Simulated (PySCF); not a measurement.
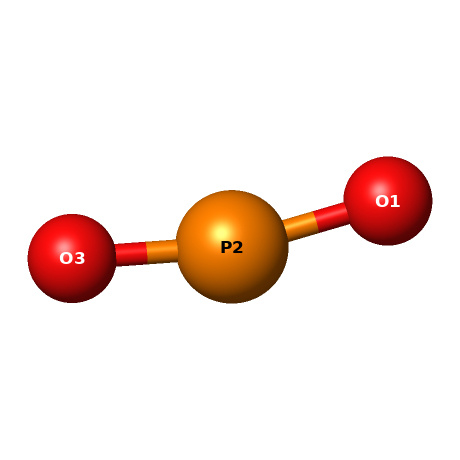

Every bond is drawn as one stick. Charge +1, singlet. Geometry: a distorted geometry made from a computed GFN2-xTB structure, not a minimum. Computed with PBE0/pcSseg-1 (PySCF 2.14.0).

List the Mayer bond orders of O1–P2, P2–O3.

```csv
bond,Mayer order,length (Å)
O1–P2,2.16,1.433
P2–O3,2.18,1.414
```

The PBE0/pcSseg-1 NMR shielding run behind this (3 atoms in its input) took 3.2 s on one thread of AMD EPYC 7R43, with a peak memory of 0.28 GiB. The host was shared with other jobs, which can slow a run.
